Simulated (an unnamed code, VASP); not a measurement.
**Ti: VASP beside the unnamed code**

One calculation is typed for both programs; each brings its own data sets and cutoff. How far apart do they land?

Main program and level: unnamed code; plane waves, with VASP 6.6.1 beside it; single point at PBEsol.

In doubt: too few empty bands were carried, so the values of those runs are not to be relied on.

## Step 1: The starting structure

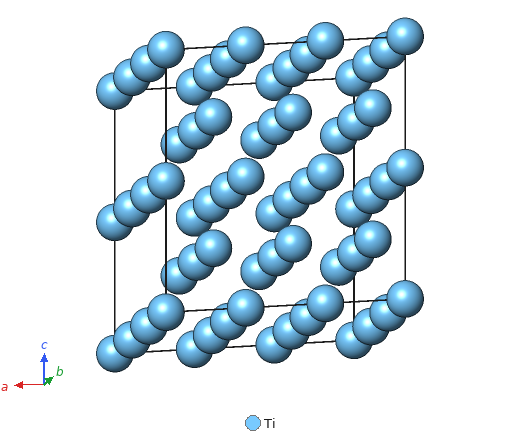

The cell as given, from a free direction (titanium blue). Some periodic images of atoms are drawn too.

## Step 2: VASP: single point, PBEsol

With cell and atoms fixed, the geometry can't cause a difference; cores, projectors, grids and the points listed under the comparison can.

Lines of VASP's logs that name or quote its potential files are left out.

INCAR reads:

```
SYSTEM = Ti
PREC = Normal
ENCUT = 300
EDIFF = 1E-05
NELM = 120
ISMEAR = 1
SIGMA = 0.2
LREAL = Auto
ALGO = Fast
GGA = PS
LORBIT = 11
LWAVE = .FALSE.
LCHARG = .FALSE.
KPAR = 4
NCORE = 2
```

POSCAR reads:

```
Ti
1.0
    8.6640165090      0.0000000000      0.0000000000
   -4.3320082545      7.5032583957      0.0000000000
    0.0000000000      0.0000000000      9.1592675436
Ti
36
Direct
    0.0000000000      0.0000000000      0.0000000000
    0.0000000000      0.0000000000      0.5000000000
    0.0000000000      0.3333333333      0.0000000000
    0.0000000000      0.3333333333      0.5000000000
    0.0000000000      0.6666666667      0.0000000000
    0.0000000000      0.6666666667      0.5000000000
    0.3333333333      0.0000000000      0.0000000000
    0.3333333333      0.0000000000      0.5000000000
    0.3333333333      0.3333333333      0.0000000000
    0.3333333333      0.3333333333      0.5000000000
    0.3333333333      0.6666666667      0.0000000000
    0.3333333333      0.6666666667      0.5000000000
    0.6666666667      0.0000000000      0.0000000000
    0.6666666667      0.0000000000      0.5000000000
    0.6666666667      0.3333333333      0.0000000000
    0.6666666667      0.3333333333      0.5000000000
    0.6666666667      0.6666666667      0.0000000000
    0.6666666667      0.6666666667      0.5000000000
    0.1111111111      0.2222222222      0.2500000000
    0.1111111111      0.2222222222      0.7500000000
    0.1111111111      0.5555555556      0.2500000000
    0.1111111111      0.5555555556      0.7500000000
    0.1111111111      0.8888888889      0.2500000000
    0.1111111111      0.8888888889      0.7500000000
    0.4444444444      0.2222222222      0.2500000000
    0.4444444444      0.2222222222      0.7500000000
    0.4444444444      0.5555555556      0.2500000000
    0.4444444444      0.5555555556      0.7500000000
    0.4444444444      0.8888888889      0.2500000000
    0.4444444444      0.8888888889      0.7500000000
    0.7777777778      0.2222222222      0.2500000000
    0.7777777778      0.2222222222      0.7500000000
    0.7777777778      0.5555555556      0.2500000000
    0.7777777778      0.5555555556      0.7500000000
    0.7777777778      0.8888888889      0.2500000000
    0.7777777778      0.8888888889      0.7500000000
```

KPOINTS reads:

```
Automatic mesh
0
Gamma
5 5 4
0 0 0
```

PAW data sets: Ti (PBE family, release 64).

Started as:

```sh
> mpirun -np 8 vasp_std
```

Numbers of over 12 decimals in the logs are rounded to 6 here.

Log:

```text
[banner, memory and clock lines left out]
running    8 mpi-ranks, on    1 nodes
[...]
|                                                                             |
|               ----> ADVICE to this user running VASP <----                  |
|                                                                             |
|     You enforced a specific xc type in the INCAR file but a different       |
|     [... a line on the potential file left out ...]
|     I HOPE YOU KNOW WHAT YOU ARE DOING!                                     |
|                                                                             |

 LDA part: xc-table for (Slater+PW92), standard interpolation
 POSCAR, INCAR and KPOINTS ok, starting setup
[...]
entering main loop
       N       E                     dE             d eps       ncg     rms          rms(c)
DAV:   1     0.428505565176E+03    0.42851E+03   -0.32293E+04  2730   0.895E+02
DAV:   2    -0.231661374369E+03   -0.66017E+03   -0.63977E+03  2730   0.241E+02
DAV:   3    -0.330787065112E+03   -0.99126E+02   -0.93476E+02  4204   0.784E+01
DAV:   4    -0.337939194672E+03   -0.71521E+01   -0.69540E+01  4060   0.232E+01
[...]
RMM:  24    -0.298166497183E+03    0.14965E-04    0.14532E-04   980   0.226E-03    0.208E-04
RMM:  25    -0.298166484859E+03    0.12324E-04    0.12075E-04   888   0.219E-03    0.116E-04
RMM:  26    -0.298166474990E+03    0.98692E-05    0.96839E-05   781   0.214E-03
   1 F= -.29816647E+03 E0= -.29818976E+03  d E =0.698618E-01
```

Hardware: 8 MPI ranks of Intel Xeon 6975P-C (Granite Rapids), shared host.

OUTCAR, selected parts (step 2):

```text
  Total        0.2284999      0.2284999     -1.0176919     -0.0000000      0.0000000      0.0000000
  in kB        0.6148465      0.6148465     -2.7384005     -0.0000000      0.0000000      0.0000000
  external PRESSURE =      -0.5029025 kB  Pullay stress =       0.0000000 kB

 POSITION                                       TOTAL-FORCE (eV/Angst)
 -----------------------------------------------------------------------------------
      0.00000      0.00000      0.00000        -0.000000      0.000000     -0.000000
      0.00000      0.00000      4.57963        -0.000000      0.000000     -0.000000
     -1.44400      2.50109      0.00000        -0.000000      0.000000      0.000000
     -1.44400      2.50109      4.57963        -0.000000      0.000000     -0.000000
     -2.88801      5.00217      0.00000        -0.000000      0.000000      0.000000
     -2.88801      5.00217      4.57963        -0.000000      0.000000     -0.000000
      2.88801      0.00000      0.00000        -0.000000      0.000000     -0.000000
      2.88801      0.00000      4.57963        -0.000000      0.000000      0.000000
      1.44400      2.50109      0.00000         0.000000      0.000000     -0.000000
      1.44400      2.50109      4.57963         0.000000      0.000000      0.000000
     -0.00000      5.00217      0.00000         0.000000      0.000000     -0.000000
     -0.00000      5.00217      4.57963         0.000000      0.000000      0.000000
      5.77601      0.00000      0.00000        -0.000000      0.000000      0.000000
      5.77601      0.00000      4.57963        -0.000000      0.000000     -0.000000
[...]
-----------------------------------------------------------------------------------
    total drift:                               -0.000000      0.000000     -0.000000

  FREE ENERGIE OF THE ION-ELECTRON SYSTEM (eV)
  ---------------------------------------------------
  free  energy   TOTEN  =      -298.1664749902 eV

  energy  without entropy=     -298.2363368278  energy(sigma->0) =     -298.18976227

[... 2 further parts left out ...]
[key lines of the parts left out:]
E-fermi :   3.2435
```

The run ends at a pressure of -0.05 GPa.

## Step 3: unnamed code: single point, PBEsol

The unnamed code runs on its default PAW (the set named soft_2) files.

The same cell, functional, mesh and smearing now go to the unnamed code, which takes its cutoff from its data sets.

input.yaml reads:

```yaml
crystal:
  lattice:
    - [8.664016509, 0.0, 0.0]
    - [-4.3320082545, 7.5032583957, 0.0]
    - [0.0, 0.0, 9.1592675436]
  atoms:
    - { symbol: Ti, position: [0.0, 0.0, 0.0] }
    - { symbol: Ti, position: [0.0, 0.0, 0.5] }
    - { symbol: Ti, position: [0.0, 0.3333333333, 0.0] }
    - { symbol: Ti, position: [0.0, 0.3333333333, 0.5] }
    - { symbol: Ti, position: [0.0, 0.6666666667, 0.0] }
    - { symbol: Ti, position: [0.0, 0.6666666667, 0.5] }
    - { symbol: Ti, position: [0.3333333333, 0.0, 0.0] }
    - { symbol: Ti, position: [0.3333333333, 0.0, 0.5] }
    - { symbol: Ti, position: [0.3333333333, 0.3333333333, 0.0] }
    - { symbol: Ti, position: [0.3333333333, 0.3333333333, 0.5] }
    - { symbol: Ti, position: [0.3333333333, 0.6666666667, 0.0] }
    - { symbol: Ti, position: [0.3333333333, 0.6666666667, 0.5] }
    - { symbol: Ti, position: [0.6666666667, 0.0, 0.0] }
    - { symbol: Ti, position: [0.6666666667, 0.0, 0.5] }
    - { symbol: Ti, position: [0.6666666667, 0.3333333333, 0.0] }
    - { symbol: Ti, position: [0.6666666667, 0.3333333333, 0.5] }
    - { symbol: Ti, position: [0.6666666667, 0.6666666667, 0.0] }
    - { symbol: Ti, position: [0.6666666667, 0.6666666667, 0.5] }
    - { symbol: Ti, position: [0.1111111111, 0.2222222222, 0.25] }
    - { symbol: Ti, position: [0.1111111111, 0.2222222222, 0.75] }
    - { symbol: Ti, position: [0.1111111111, 0.5555555556, 0.25] }
    - { symbol: Ti, position: [0.1111111111, 0.5555555556, 0.75] }
    - { symbol: Ti, position: [0.1111111111, 0.8888888889, 0.25] }
    - { symbol: Ti, position: [0.1111111111, 0.8888888889, 0.75] }
    - { symbol: Ti, position: [0.4444444444, 0.2222222222, 0.25] }
    - { symbol: Ti, position: [0.4444444444, 0.2222222222, 0.75] }
    - { symbol: Ti, position: [0.4444444444, 0.5555555556, 0.25] }
    - { symbol: Ti, position: [0.4444444444, 0.5555555556, 0.75] }
    - { symbol: Ti, position: [0.4444444444, 0.8888888889, 0.25] }
    - { symbol: Ti, position: [0.4444444444, 0.8888888889, 0.75] }
    - { symbol: Ti, position: [0.7777777778, 0.2222222222, 0.25] }
    - { symbol: Ti, position: [0.7777777778, 0.2222222222, 0.75] }
    - { symbol: Ti, position: [0.7777777778, 0.5555555556, 0.25] }
    - { symbol: Ti, position: [0.7777777778, 0.5555555556, 0.75] }
    - { symbol: Ti, position: [0.7777777778, 0.8888888889, 0.25] }
    - { symbol: Ti, position: [0.7777777778, 0.8888888889, 0.75] }
hamiltonian:
  xc: pbesol
  pseudopotentials: { kind: paw }
kpoints:
  mp_grid: { grid: [5, 5, 4] }
scf:
  occupations: { method: methfessel_paxton, width: 0.2 }
  n_extra_bands: 13
output:
  forces: true
  stress: true
  eigenvalues: true
```

Started as:

```sh
> dft run input.yaml --threads 8 --pin off --max-ram 18432MiB --backend cpu --events-out ev --progress --plain --runs-dir out
```

Log:

```text
scf.n_extra_bands = 13 over 216 filled bands (N_el = 432.0): the run solves 229 bands
Engine: dft, aarch64-unknown-linux-gnu
Pseudopotentials: kind: paw
Pseudopotential: Ti, paw, valence charge 12, recommended cutoff 420 eV (normal), Ti.paw
Functional definition: PBEsol
  exchange = pbesol_x
  correlation = pbesol_c
Crystal: 36 atoms, lattice volume = 595.429 Å³
Basis set: ecut = 420 eV, 11653 PW (Γ), exchange–correlation on 120×120×128 points (8 copies of the dense FFT grid, shifted against one another)
Bands: 229, of which v1, the nominal top of the filled ones, is band 216 counted from 1 (215 counted from 0)
Symmetry: 432 space group operations
Space group: P63/mmc (ITA 194), of the structure as read, at distance tolerance 8.4e-5 Å
k-points: 15 of 100
Non-local potential: Ti, projectors of the file, l = 0: 3, l = 1: 2, l = 2: 3, l = 3: 1
PAW form: soft (Blöchl's): semilocal exchange-correlation on the pseudo side does not see the compensation charge
PAW frozen core: Ti, regenerated for the run's functional, and the local potential with it (the file was generated under x = pbe(κ = 0.804, μ = 0.219515), c = pbe(β = 0.066725))
PAW one-centre angular grid: Ti, 590 points (default); XC on 64 Gauss nodes
Initial density: superposition of atomic densities (neutral atoms: chi_scale 0, normalization atom), corrected by the library's trained network
Initial wavefunctions: pseudopotential atomic-orbital guess
Functional: x = pbesol(κ = 0.804, μ = 0.123457), c = pbesol(β = 0.046)
SCF iter   1: F=—  HF=-89060.327823 eV  |F-HF|=—  |Δ(HF+E_count)|=         —  Δρ=8.65e-3  dr2=3.32e-1  ethr=1.77e-3  ⟨swp⟩=5.9  Hψ=14356  notcnv=0
preconditioner: auto → Kerker (q_TF=auto, 2.586 Å⁻¹)  [metal: Δε(μ)=0.023 eV  Ē_g=2.052 eV  σ=0.200 eV  W_gap=0.10  n_scr=162 (ndim 8)  ℏωp=18.3 eV  f_vac=0.000  D(μ)=35.04/eV (n_scr^D=362)]
SCF iter   2: F=—  HF=-89060.229463 eV  |F-HF|=—  |Δ(HF+E_count)|=   9.84e-2  S|Δr|=    0.00e0  Δρ=3.40e-3  dr2=4.91e-2  ethr=7.69e-5  ⟨swp⟩=2.0  Hψ=5253  notcnv=0
SCF iter   3: F=—  HF=-89060.216048 eV  |F-HF|=—  |Δ(HF+E_count)|=   1.34e-2  S|Δr|=    0.00e0  Δρ=7.34e-4  dr2=1.81e-3  ethr=1.14e-5  ⟨swp⟩=2.1  Hψ=4452  notcnv=0
SCF iter   4: F=—  HF=-89060.216193 eV  |F-HF|=—  |Δ(HF+E_count)|=   1.45e-4  S|Δr|=    0.00e0  Δρ=1.28e-4  dr2=7.71e-5  ethr=4.19e-7  ⟨swp⟩=2.7  Hψ=4589  notcnv=0
SCF iter   5: F=—  HF=-89060.216087 eV  |F-HF|=—  |Δ(HF+E_count)|=   1.06e-4  S|Δr|=    0.00e0  Δρ=2.84e-5  dr2=4.79e-6  ethr=1.78e-8  ⟨swp⟩=2.6  Hψ=4683  notcnv=0
SCF iter   6: F=—  HF=-89060.216086 eV  |F-HF|=—  |Δ(HF+E_count)|=   1.05e-6  S|Δr|=    0.00e0  Δρ=6.61e-6  dr2=2.46e-7  ethr=1.11e-9  ⟨swp⟩=3.0  Hψ=5073  notcnv=0
SCF iter   7: F=-89060.216086 eV  HF=-89060.216086 eV  |F-HF|=1.60e-10  |Δ(HF+E_count)|=   5.23e-8  S|Δr|=    0.00e0  Δρ=9.06e-7  dr2=3.13e-9  ethr=2.31e-11  ⟨swp⟩=5.3  Hψ=11700  notcnv=0
WARN: the bands leave out some 4.593e-2 electrons a cell, over the threshold 1e-3 (by scf.eigensolver.empty_state_threshold): the first level above them, at 14.3683 eV, would hold -4.734e-2 of 2 at k-index 13, k = (0.2000, 0.4000, 0.2500) — raise scf.n_extra_bands (try 260 bands in all)
SCF 1 converged in 7 iterations: F = -89060.216086 eV  dr2 = 3.13e-9
  greatest PAW one-centre occupation: 0.999 electrons in one spin orbital (limit 2), on the Ti atom at site 35 (counted from 0), in its partial waves of l = 0
SCF converged after 7 iterations
Stability not checked: this state was not tested for a lower state beside it, because cold or Methfessel-Paxton smearing, or corrected tetrahedra, fill the levels in a way that the test cannot read (fill_not_monotonic; see scf.lower_state_search)
Free energy (F): -89060.216086 eV
Harris-Foulkes:  -89060.216086 eV  (|F-HF|=1.60e-10)
Internal energy: -89060.272237 eV  (E = F + TS)
E sigma→0 (E₀):  -89060.230124 eV
Entropy (-TS):   0.056151 eV (1.560 meV/atom)
Fermi energy:    14.050901 eV
--- Per-component energies (eV) ---
  E_band       = -5320.264966
  E_kinetic    = 9841.046940
  E_local      = -28303.925714  (includes V_loc(G=0)·N_el)
  E_nonlocal   = 338.571996
  E_hartree    = 11669.857354
  E_xc         = -3493.642010
  E_vxc        = -4390.736129  (∫ρ·V_xc dr)
  E_paw        = -36813.645537  (= ΣΔE_a)
  E_vpaw       = -6144.936676  (= ΣTr[D̂ρ^β])
  E_aug_tail   = 0.003815  (compensation charges beyond the density's cutoff)
  E_ewald      = -42303.556917
  E_core_change = 5.017835  (= ΣΔE_core)
  E_smearing   = 0.056151  (= −TS)
  E_closure    = -0.000000  (closes the sum)
  Σ components = -89060.216086   (vs F -89060.216086, Δ=0.00e0)
--- Forces (eV/Å), atoms counted from 1 ---
  atom   1  Ti     0.00000000     0.00000000     0.00000000
  atom   2  Ti     0.00000000     0.00000000     0.00000000
  atom   3  Ti     0.00000000     0.00000000     0.00000000
  atom   4  Ti    -0.00000000     0.00000000     0.00000000
  atom   5  Ti    -0.00000000     0.00000000     0.00000000
  atom   6  Ti    -0.00000000     0.00000000     0.00000000
  atom   7  Ti    -0.00000000     0.00000000     0.00000000
  atom   8  Ti     0.00000000     0.00000000     0.00000000
  atom   9  Ti    -0.00000000     0.00000000     0.00000000
  atom  10  Ti    -0.00000000     0.00000000     0.00000000
  atom  11  Ti    -0.00000000     0.00000000     0.00000000
  atom  12  Ti    -0.00000000     0.00000000     0.00000000
  atom  13  Ti     0.00000000     0.00000000     0.00000000
  atom  14  Ti    -0.00000000     0.00000000     0.00000000
  atom  15  Ti     0.00000000     0.00000000     0.00000000
  atom  16  Ti     0.00000000     0.00000000     0.00000000
  atom  17  Ti     0.00000000     0.00000000     0.00000000
  atom  18  Ti     0.00000000     0.00000000     0.00000000
  atom  19  Ti    -0.00000000    -0.00000000    -0.00000000
  atom  20  Ti    -0.00000000    -0.00000000    -0.00000000
  atom  21  Ti    -0.00000000    -0.00000000    -0.00000000
  atom  22  Ti    -0.00000000    -0.00000000    -0.00000000
  atom  23  Ti    -0.00000000    -0.00000000    -0.00000000
  atom  24  Ti    -0.00000000    -0.00000000    -0.00000000
[...]
atom  29  Ti     0.00000000    -0.00000000    -0.00000000
  atom  30  Ti    -0.00000000    -0.00000000    -0.00000000
  atom  31  Ti    -0.00000000    -0.00000000    -0.00000000
  atom  32  Ti     0.00000000    -0.00000000    -0.00000000
  atom  33  Ti    -0.00000000    -0.00000000    -0.00000000
  atom  34  Ti     0.00000000    -0.00000000    -0.00000000
  atom  35  Ti     0.00000000    -0.00000000    -0.00000000
  atom  36  Ti     0.00000000    -0.00000000    -0.00000000
  max |Σ_I F_I| component: 1.95e-17 eV/Å
--- Stress (GPa, compression-positive) ---
        1.443531       0.000000       0.000000
       -0.000000       1.443531       0.000000
        0.000000       0.000000       1.127574
  P = ⅓ Tr σ = 1.3382 GPa (13.382 kbar)
--- Band table (eV; the first three rows and the last of 15) ---
  k-point 0: bands = [... 212 lower, 13.8508, 13.8508, 13.8508, 13.8508, 14.1203, 14.1203, 14.2684, 14.2684, ... 9 higher]
  k-point 1: bands = [... 212 lower, 13.9174, 13.9174, 13.9174, 13.9174, 14.0316, 14.2098, 14.2098, 14.2098, ... 9 higher]
  k-point 2: bands = [... 212 lower, 14.0671, 14.0671, 14.0671, 14.0671, 14.0671, 14.0671, 14.0671, 14.0671, ... 9 higher]
  k-point 14: bands = [... 212 lower, 14.0339, 14.0339, 14.0339, 14.0339, 14.2623, 14.2623, 14.2623, 14.2623, ... 9 higher]
```

Elapsed: 27 s, on 8 threads of Arm Neoverse V1, shared host; peak memory 6.5 GiB.

The run ends at a pressure of 1.34 GPa.

## Step 4: Differences

Known differences besides the PAW data sets themselves: the data sets hold 432 valence electrons in the unnamed code (default PAW (the set named soft_2) files) and 144 in VASP; the cutoff is 420 eV in the unnamed code and 300 eV in VASP (PREC = Normal, projectors in real space); the unnamed code makes its cores anew for this functional, VASP keeps those of its PBE data sets; VASP leaves aspherical gradient terms in its spheres out (LASPH is not set), the unnamed code keeps them. Total energies have different zeros and are not compared.

The two programs side by side:

```tsv
quantity	unnamed code	VASP	difference
pressure (GPa)	1.34	-0.05	+1.39
```

## Step 5: Looking for the cause

The difference is large enough to ask for its cause, so further runs change the set-up of one program at a time, as the table lists.

```tsv
run	difference in pressure (GPa)
as above	1.4
cores kept as stored, as VASP does, whose cores stay as stored	1.4
```

The further unnamed-code run took 32 s on 8 threads of Arm Neoverse V1, shared host.

## Step 6: What came out

```yaml
difference_in_pressure_single_point_pbesol: 1.4 GPa
```

What this shows: The difference in pressure is 1.4 GPa (single point, PBEsol), beyond the 1 GPa picked in this series as the mark of a large difference. For single point, PBEsol: no further run halves the difference in pressure; only the unnamed code's side was varied. 2 further runs on this material are not shown. Differences of this kind measure data sets and numerical settings, not the functional's error against experiment.

[Lines on the potential files, build, host, timing and source positions are cut from VASP's logs without a mark.]

[Logs are printed without paths, hosts, clocks, repeated set-up lines and the standing remarks that a program may print on its own settings, such as how far it seeks lower states.]

[Hosts, paths, dates, database ids (printed as entryN), source tags and the programs' standing remarks are cut or masked in the printed files.]
